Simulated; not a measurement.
# A ladder of methods for SiH4 (silane)

SiH4: 5 atoms, total charge 0, spin state singlet. As SMILES, `[SiH4]`. Geometry: relaxed at PBE0-D4/def2-TZVP.

```xyz
5

Si    0.0000    0.0000   -0.0001
H     0.9676   -0.6884    0.8909
H    -1.3310    0.0449    0.6560
H    -0.1051   -0.7403   -1.2826
H     0.4685    1.3838   -0.2642
```

Quantity: the energy change with the Si1–H2 bond stretched from 1.485 to 3.711 Å, in eV. The values are calculated.

| level | kind | program | value (eV) | less FCI/3-21G | CPU time (all runs) |
| --- | --- | --- | --- | --- | --- |
| PBE/3-21G (restricted) | GGA | unnamed code | 4.63 | +1.24 | 1.5 s |
| r2SCAN/3-21G (restricted) | meta-GGA | unnamed code | 4.93 | +1.54 | 3.5 s |
| B3LYP/3-21G (restricted) | global hybrid | unnamed code | 4.98 | +1.59 | 1.7 s |
| HSE06/3-21G (restricted) | range-separated hybrid | unnamed code | 5.14 | +1.75 | 1.9 s |
| wB97M-V/3-21G (restricted) | range-separated hybrid | unnamed code | 5.61 | +2.22 | 22 s |
| B2PLYP/3-21G (restricted) | double hybrid | unnamed code | 4.85 | +1.46 | 2.1 s |
| RPA@PBE/3-21G (restricted) | RPA | unnamed code | 3.97 | +0.58 | 2.2 s |
| BCCD(T)/3-21G (restricted) | coupled cluster or CI | unnamed code | 3.37 | -0.02 | 0.35 s |
| FCI/3-21G | exact in the basis | unnamed code | 3.39 | 0.00 | 20 s |

FCI/3-21G is exact within its basis and frozen core, so for wave-function methods in that basis the difference is their error; functionals converge differently with the basis, so for them it is only a difference. The first shape isn't each level's own minimum. The values span 3.37 to 5.61 eV. All rows use very small basis sets, so none should be taken for the real molecule's value. CPU times are rough (shared hosts): they show what a rung costs within a factor of a few.

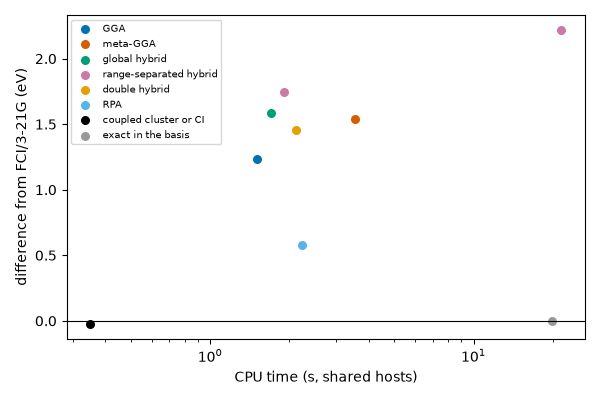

Difference from FCI/3-21G against processor time, one point a level.

Hardware used for the timed run behind this: one thread of Arm Neoverse V1. The machine was shared, and the program was a development build.
